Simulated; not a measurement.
# Nb: a surface, (110), 1 layers, part 2 of 2

What do the surfaces of Nb (110), 1 layers cost, and how tightly do they hold an electron? Methods of the runs shown: PAW and LAPW. Its runs: bulk cell relaxed (PAW); bulk in the slab's orientation (LAPW and PAW); the reference run (LAPW and PAW); no relativity (LAPW).

DFT PBE; a cell built from a prototype (fcc type), not taken from measurement. Earlier steps stand in the parts before.

### 6 Slab as cut, LAPW

input.yaml reads:

```yaml
crystal:
  lattice:
    - [2.9829714883, 0.0, 0.0]
    - [0.0, 4.218558735, 0.0]
    - [0.0, 0.0, 16.0]
  atoms:
    - { symbol: Nb, position: [0.0, 0.0, 0.5] }
kpoints:
  mp_grid: { grid: [12, 9, 1] }
scf:
  occupations: { method: fermi_dirac, width: 0.05 }
hamiltonian:
  xc: pbe
  pseudopotentials: { kind: all_electron, lapw: { basis_error: 0.001 } }
output:
  forces: true
  stress: true
  eigenvalues: true
  populations: true
  dos: { projected: true, de: 0.2, e_range: [-14, 8] }
efield:
  axis: 3
  amplitude: 0
  dipole_correction: true
```

Command:

```bash
> dft run input.yaml --threads 1 --pin off --max-ram 3584MiB --backend cpu --events-out ev --progress --plain --runs-dir out
```

The log of the run:

```text
Nb: projections on atomic orbitals take those of the free atom 1s2 2s2 2p6 3s2 3p6 3d10 4s2 4p6 4d4 5s1, of charge +0.00 (hamiltonian.pseudopotentials.projection_atoms)
LAPW: plane waves up to 7.275 Å⁻¹, error target 1.0e-3 eV per atom; small_component_spin mean_spin; Nb in spheres of 1.491 Å, 23 of its electrons in bands, Dirac shells []
Engine: dft
Pseudopotentials: kind: all_electron
Pseudopotential: Nb, LAPW, valence charge 23, Koelling and Harmon's equation, gaussian nucleus
Functional definition: PBE
  parameter kappa = 0.804
  parameter beta = 0.06672455060314922
  exchange = pbe_x(kappa = kappa, mu = beta*pi^2/3)
  correlation = pbe_c(beta = beta)
Crystal: 1 atoms, lattice volume = 201.341 Å³
Basis set: ecut = 201.65740639568554 eV, 1315 PW (Γ), exchange–correlation at level 2
Bands: 16, of which v1, the nominal top of the filled ones, is band 12 counted from 1 (11 counted from 0)
Symmetry: 4 space group operations
k-points: 35 of 108
Non-local potential: Nb, projectors of the file, none
Initial density: superposition of atomic densities (neutral atoms: chi_scale 0, normalization atom)
Initial wavefunctions: plane waves of lowest kinetic energy (no species holds an atomic orbital)
Functional: x = pbe(κ = 0.804, μ = 0.2195149727645171), c = pbe(β = 0.06672455060314922)
iter 1 solved again at ethr=5.37e-3 eV; its pass at ethr=1.00e-1 eV (dr2=1.23e0 eV) is discarded
SCF iter   1: F=—  HF=-103941.110418 eV  |F-HF|=—  |Δ(HF+E_count)|=         —  Δρ=1.99e-2  dr2=1.23e0  ethr=5.37e-3  p=-0.000 e·Å  D=-5.66e-16 V/Å  ΔV_dip=0.00 eV  dr2_dipole=1.30e-29  V_vac-E_F(+/−)=3.99/3.99 eV  ⟨swp⟩=2.1  Hψ=3458  notcnv=0
efield: sawtooth ramp at fractional position 0.9500 (placed from the atoms, in the widest stretch of the axis that holds none; the zero of the levels goes with the place), width 0.1000; the density the first Hamiltonian is built on has a dipole p = 0.000 e·Å; the dipole correction subtracts the counter field D = 5.22e-15 V/Å, which shifts the + side's vacuum level by -0.00 eV against the − side's; the planar-averaged density in the ramp window peaks in size at 2.5e-6 e/Å³
preconditioner: auto → LDOS  [metal: Δε(μ)=0.008 eV  Ē_g=2.550 eV  σ=0.050 eV  W_gap=0.04  n_scr=22 (ndim 8)  ℏωp=5.9 eV  f_vac=0.705  D(μ)=4.08/eV (n_scr^D=22)  β→1.0]
SCF iter   2: F=—  HF=-103940.641615 eV  |F-HF|=—  |Δ(HF+E_count)|=   4.69e-1  Δρ=1.81e-2  dr2=9.67e-1  ethr=5.37e-3  p=-0.000 e·Å  D=-7.37e-11 V/Å  ΔV_dip=0.00 eV  dr2_dipole=1.99e-19  V_vac-E_F(+/−)=3.73/3.73 eV  ⟨swp⟩=3.0  Hψ=1736  notcnv=0
SCF iter   3: F=—  HF=-103940.501998 eV  |F-HF|=—  |Δ(HF+E_count)|=   1.40e-1  Δρ=6.32e-3  dr2=1.16e-1  ethr=4.21e-3  p=-0.000 e·Å  D=-4.56e-8 V/Å  ΔV_dip=0.00 eV  dr2_dipole=6.20e-14  V_vac-E_F(+/−)=3.98/3.98 eV  ⟨swp⟩=3.0  Hψ=1667  notcnv=0
SCF iter   4: F=—  HF=-103940.511738 eV  |F-HF|=—  |Δ(HF+E_count)|=   9.74e-3  Δρ=2.62e-3  dr2=2.75e-2  ethr=5.03e-4  p=-0.000 e·Å  D=-2.27e-8 V/Å  ΔV_dip=0.00 eV  dr2_dipole=5.00e-15  V_vac-E_F(+/−)=4.10/4.10 eV  ⟨swp⟩=2.9  Hψ=1776  notcnv=0
iter 5 solved again at ethr=8.75e-6 eV; its pass at ethr=1.19e-4 eV (dr2=2.01e-3 eV) is discarded
SCF iter   5: F=—  HF=-103940.508799 eV  |F-HF|=—  |Δ(HF+E_count)|=         —  Δρ=7.01e-4  dr2=2.00e-3  ethr=8.75e-6  p=-0.000 e·Å  D=-1.00e-7 V/Å  ΔV_dip=0.00 eV  dr2_dipole=2.72e-13  V_vac-E_F(+/−)=4.22/4.22 eV  ⟨swp⟩=2.0  Hψ=2884  notcnv=0
the basis was enlarged: its passes take 134.0 KiB over the memory plan, 1 of 1 planned eigensolver slots
SCF iter   6: F=—  HF=-103940.508994 eV  |F-HF|=—  |Δ(HF+E_count)|=   1.95e-4  Δρ=3.26e-4  dr2=3.04e-4  ethr=8.68e-6  p=-0.000 e·Å  D=-4.14e-8 V/Å  ΔV_dip=0.00 eV  dr2_dipole=3.16e-15  V_vac-E_F(+/−)=4.26/4.26 eV  ⟨swp⟩=3.0  Hψ=1688  notcnv=0  defer=1
SCF iter   7: F=—  HF=-103940.509113 eV  |F-HF|=—  |Δ(HF+E_count)|=   1.19e-4  Δρ=8.91e-5  dr2=7.08e-5  ethr=1.32e-6  p=-0.000 e·Å  D=-3.78e-8 V/Å  ΔV_dip=0.00 eV  dr2_dipole=8.51e-14  V_vac-E_F(+/−)=4.29/4.29 eV  ⟨swp⟩=2.7  Hψ=1685  notcnv=0
SCF iter   8: F=—  HF=-103940.509089 eV  |F-HF|=—  |Δ(HF+E_count)|=   2.39e-5  Δρ=4.41e-5  dr2=9.17e-6  ethr=3.08e-7  p=-0.000 e·Å  D=-1.50e-8 V/Å  ΔV_dip=0.00 eV  dr2_dipole=3.25e-17  V_vac-E_F(+/−)=4.30/4.30 eV  ⟨swp⟩=2.0  Hψ=1635  notcnv=0
SCF iter   9: F=—  HF=-103940.509093 eV  |F-HF|=—  |Δ(HF+E_count)|=   3.78e-6  Δρ=2.42e-5  dr2=1.79e-6  ethr=3.99e-8  p=-0.000 e·Å  D=-8.69e-9 V/Å  ΔV_dip=0.00 eV  dr2_dipole=1.34e-15  V_vac-E_F(+/−)=4.31/4.31 eV  ⟨swp⟩=2.7  Hψ=1701  notcnv=0
SCF iter  10: F=—  HF=-103940.509094 eV  |F-HF|=—  |Δ(HF+E_count)|=   1.15e-6  Δρ=1.24e-5  dr2=4.09e-7  ethr=7.78e-9  p=-0.000 e·Å  D=-8.81e-10 V/Å  ΔV_dip=0.00 eV  dr2_dipole=2.48e-16  V_vac-E_F(+/−)=4.31/4.31 eV  ⟨swp⟩=3.0  Hψ=1763  notcnv=0
SCF iter  11: F=-103940.509094 eV  HF=-103940.509094 eV  |F-HF|=1.67e-9  |Δ(HF+E_count)|=   1.35e-8  Δρ=3.25e-6  dr2=2.45e-8  ethr=1.78e-9  p=-0.000 e·Å  D=-5.45e-10 V/Å  ΔV_dip=0.00 eV  dr2_dipole=1.61e-17  V_vac-E_F(+/−)=4.31/4.31 eV  ⟨swp⟩=2.0  Hψ=1634  notcnv=0
SCF 1 converged in 11 iterations: F = -103940.509094 eV  dr2 = 2.45e-8
SCF converged after 11 iterations
Free energy (F): -103940.509094 eV
Harris-Foulkes:  -103940.509094 eV  (|F-HF|=1.67e-9)
Internal energy: -103940.455564 eV  (E = F + TS)
E sigma→0 (E₀):  -103940.482329 eV
Entropy (-TS):   -0.053530 eV (-53.530 meV/atom)
Fermi energy:    -1.893890 eV
Dipole field:    D = -0.000000 V/Å  (p = -0.000000 e·Å, saw-weighted, corrected)
Work function:   Φ+ = 4.3132 eV   Φ− = 4.3132 eV
Levels:          The Fermi level and band energies are counted from a zero that moves with the ramp; work functions are not
--- Per-component energies (eV) ---
  E_band       = -2283.052579
  E_kinetic    = 107524.282993
  E_xc         = -3233.627004
  E_efield     = 0.000000  (sawtooth field / dipole correction)
  E_electrostatic = -208231.111552  (all electrons and nuclei)
  E_smearing   = -0.053530  (= −TS)
  E_closure    = 0.000000  (closes the sum)
  E_atoms      = -103935.548123  (free atoms, spherical and without spin; not in F)
  Σ components = -103940.509094   (vs F -103940.509094, Δ=0.00e0)
  Basis errors (estimates in eV, not in F): energy 4.6e-4 per atom: plane waves 4.2e-4 (2.6e-4 summed), levels above the bands 1.0e-25, relativity 5.4e-8, radial functions 3.2e-5, core shells 1.1e-6; eigenvalues (radial functions only) 1.2e-6; not estimated: angular momenta, meshes, grids; target (lapw.basis_error) 1.0e-3; muffin-tin radii Nb 1.491 Å
--- Forces (eV/Å), atoms counted from 1 ---
  atom   1  Nb     0.00000000     0.00000000     0.00000001
  max |Σ_I F_I| component: 1.40e-8 eV/Å
--- Stress (GPa, compression-positive) ---
       -6.256782       0.000000       0.000000
        0.000000      -2.879180       0.000000
        0.000000       0.000000       0.000095
  P = ⅓ Tr σ = -3.0453 GPa (-30.453 kbar)
--- Band table (eV; the first three rows and the last of 35) ---
  k-point 0: bands = ["-195.5101", "-195.4995", "-195.4346", "-195.4327", "-195.4161", "-57.4109", "-33.6099", "-33.5268", "-32.8337", "-4.7227", "-3.0271", "-2.1700", "-1.5697", "-0.6393", "0.1992", "0.3823"]
  k-point 1: bands = ["-195.5101", "-195.4995", "-195.4346", "-195.4327", "-195.4161", "-57.4108", "-33.6098", "-33.5283", "-32.8336", "-4.6406", "-2.9628", "-2.1442", "-1.7117", "-0.4369", "0.2012", "0.3634"]
  k-point 2: bands = ["-195.5101", "-195.4995", "-195.4346", "-195.4327", "-195.4161", "-57.4107", "-33.6095", "-33.5323", "-32.8334", "-4.4351", "-2.7441", "-2.0732", "-1.9583", "-0.0072", "0.2063", "0.3162"]
  k-point 34: bands = ["-195.5101", "-195.4995", "-195.4346", "-195.4327", "-195.4161", "-57.3510", "-33.5471", "-33.4773", "-33.4190", "-3.0879", "-2.7872", "-1.3908", "-1.1170", "0.1212", "1.8803", "2.9035"]
--- Löwdin populations: 1 site ---
  site symbol       q [e]
     0     Nb     40.9465
  spilling = 0.001306 (of n_electrons = 41.000000)
```

It took 24 s on 1 thread of Intel Xeon Platinum 8375C at 2.90GHz (Ice Lake), shared host; peak memory 0.53 GiB.

In short: no gap; work function 4.31 eV.

States per cell in windows of 1 eV (zero at the Fermi level; grid of 0.20 eV, so sharp peaks spill over the borders):

```
from  to  total  Nb 4d  Nb 5s
  -3  -2   0.40   0.13   0.26
  -2  -1   0.57   0.24   0.32
  -1   0   3.42   2.98   0.39
   0   1   4.85   4.41   0.31
   1   2   1.96   1.39   0.31
   2   3   1.30   0.65   0.11
   3   4   0.66   0.04   0.03
   4   5   0.47   0.00   0.00
```

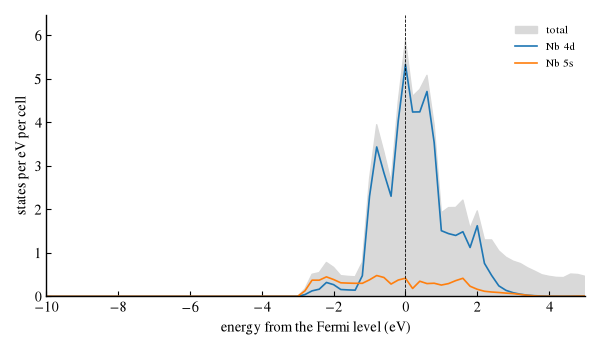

Density of states, total and projected.

### 7 Slab as cut, PAW

input.yaml: that of step 6 with these lines changed.

```diff
@@ -13,3 +13,3 @@
   xc: pbe
-  pseudopotentials: { kind: all_electron, lapw: { basis_error: 0.001 } }
+  pseudopotentials: { kind: paw }
 output:
@@ -19,3 +19,2 @@
   populations: true
-  dos: { projected: true, de: 0.2, e_range: [-14, 8] }
 efield:
```

Command:

```bash
> dft run input.yaml --threads 1 --pin off --max-ram 3584MiB --backend cpu --events-out ev --progress --plain --runs-dir out
```

The log of the run, shortened:

```text
[...]
Pseudopotentials: kind: paw
Pseudopotential: Nb, paw, valence charge 13, recommended cutoff 420 eV (normal)
Functional definition: PBE
[...]
Crystal: 1 atoms, lattice volume = 201.341 Å³
Basis set: ecut = 420 eV, 3919 PW (Γ), exchange–correlation on 40×60×216 points (8 copies of the dense FFT grid, shifted against one another)
Bands: 11, of which v1, the nominal top of the filled ones, is band 7 counted from 1 (6 counted from 0)
Symmetry: 4 space group operations
k-points: 35 of 108
[...]
SCF iter   1: F=—  HF=-4547.076223 eV  |F-HF|=—  |Δ(HF+E_count)|=         —  Δρ=3.12e-3  dr2=1.75e-2  ethr=1.77e-3  p=0.000 e·Å  D=4.37e-14 V/Å  ΔV_dip=-0.00 eV  dr2_dipole=9.98e-11  V_vac-E_F(+/−)=4.17/4.16 eV  ⟨swp⟩=5.2  Hψ=2281  notcnv=0
[...]
Free energy (F): -4547.076202 eV
[...]
E sigma→0 (E₀):  -4547.049443 eV
Entropy (-TS):   -0.053518 eV (-53.518 meV/atom)
Fermi energy:    -2.085852 eV
Dipole field:    D = 0.000000 V/Å  (p = 0.000000 e·Å, saw-weighted, corrected)
Work function:   Φ+ = 4.3132 eV   Φ− = 4.3132 eV
Levels:          The Fermi level and band energies are counted from a zero that moves with the ramp; work functions are not
[...]
--- Forces (eV/Å), atoms counted from 1 ---
  atom   1  Nb     0.00000000     0.00000000     0.00000000
[...]
--- Stress (GPa, compression-positive) ---
       -6.257206       0.000000       0.000000
        0.000000      -2.879210       0.000000
        0.000000       0.000000       0.000059
  P = ⅓ Tr σ = -3.0455 GPa (-30.455 kbar)
--- Band table (eV; the first three rows and the last of 35) ---
  k-point 0: bands = ["-57.6042", "-33.8042", "-33.7206", "-33.0245", "-4.9146", "-3.2185", "-2.3624", "-1.7622", "-0.8309", "0.0075", "0.1907"]
[...]
--- Löwdin populations: 1 site ---
  site symbol       q [e]
     0     Nb     12.9463
  spilling = 0.004132 (of n_electrons = 13.000000)
```

Wall time 7.9 s (1 thread of Intel Xeon Platinum 8375C at 2.90GHz (Ice Lake), shared host); peak memory 0.49 GiB.

This run gives: no gap; work function 4.31 eV.

### 8 No relativity, LAPW

input.yaml: that of step 7 with these lines changed.

```diff
@@ -13,3 +13,6 @@
   xc: pbe
-  pseudopotentials: { kind: paw }
+  pseudopotentials:
+    kind: all_electron
+    lapw: { basis_error: 0.001 }
+    relativity: none
 output:
@@ -18,3 +21,2 @@
   eigenvalues: true
-  populations: true
 efield:
```

Command:

```bash
> dft run input.yaml --threads 1 --pin off --max-ram 3584MiB --backend cpu --events-out ev --progress --plain --runs-dir out
```

The log of the run, shortened:

```text
LAPW: plane waves up to 7.288 Å⁻¹, error target 1.0e-3 eV per atom; Nb in spheres of 1.491 Å, 23 of its electrons in bands, Dirac shells []
[...]
Pseudopotentials: kind: all_electron
Pseudopotential: Nb, LAPW, valence charge 23, Schrödinger's equation, point nucleus
Functional definition: PBE
[...]
Crystal: 1 atoms, lattice volume = 201.341 Å³
Basis set: ecut = 202.39282534269034 eV, 1315 PW (Γ), exchange–correlation at level 2
Bands: 16, of which v1, the nominal top of the filled ones, is band 12 counted from 1 (11 counted from 0)
Symmetry: 4 space group operations
k-points: 35 of 108
[...]
SCF iter   1: F=—  HF=-102184.911831 eV  |F-HF|=—  |Δ(HF+E_count)|=         —  Δρ=1.92e-2  dr2=1.17e0  ethr=5.10e-3  p=0.000 e·Å  D=1.48e-15 V/Å  ΔV_dip=-0.00 eV  dr2_dipole=3.42e-30  V_vac-E_F(+/−)=4.14/4.14 eV  ⟨swp⟩=2.1  Hψ=3458  notcnv=0
[...]
SCF converged after 11 iterations
Free energy (F): -102184.392061 eV
[...]
E sigma→0 (E₀):  -102184.366684 eV
Entropy (-TS):   -0.050755 eV (-50.755 meV/atom)
Fermi energy:    -1.852926 eV
Dipole field:    D = 0.000000 V/Å  (p = 0.000000 e·Å, saw-weighted, corrected)
Work function:   Φ+ = 4.2616 eV   Φ− = 4.2616 eV
Levels:          The Fermi level and band energies are counted from a zero that moves with the ramp; work functions are not
[...]
--- Forces (eV/Å), atoms counted from 1 ---
  atom   1  Nb     0.00000000     0.00000000     0.00000001
[...]
--- Stress (GPa, compression-positive) ---
       -6.310484       0.000000       0.000000
        0.000000      -2.761819       0.000000
        0.000000       0.000000       0.000051
  P = ⅓ Tr σ = -3.0241 GPa (-30.241 kbar)
--- Band table (eV; the first three rows and the last of 35) ---
  k-point 0: bands = ["-198.4263", "-198.4169", "-198.3621", "-198.3569", "-198.3495", "-54.1085", "-32.7308", "-32.6479", "-31.9778", "-4.3618", "-3.0041", "-2.1382", "-1.5759", "-0.5476", "0.1317", "0.3121"]
[...]
```

It took 23 s on 1 thread of Intel Xeon Platinum 8375C at 2.90GHz (Ice Lake), shared host; peak memory 0.52 GiB.

This run gives: no gap; work function 4.26 eV.

### 9 The series in one table

| run | surface energy (J/m²) | work function (eV; upper / lower face where they differ) | gap (eV) | largest force (eV/Å) | time |
| --- | --- | --- | --- | --- | --- |
| Slab as cut, LAPW | 3.113 | 4.31 | none | 0.000 | 24 s |
| Slab as cut, PAW | 3.112 | 4.31 | none | 0.000 | 7.9 s |
| No relativity, LAPW | – | 4.26 | none | 0.000 | 23 s |

Surface energy: (F of the slab less that of as many bulk atoms) over twice the area, the bulk computed in the slab's orientation.

### 10 Outcome

The summary covers parts 1 to 2.

| quantity | value |
| --- | --- |
| surface energy (LAPW, cut) | 3.11 J/m² |
| work function (LAPW, cut) | 4.31 eV |
| surface energy (PAW, cut) | 3.11 J/m² |
| work function (PAW, cut) | 4.31 eV |

In words: No relativity moves the work function by -0.05 eV (LAPW). Thickness wasn't converged, and no reconstruction was sought.
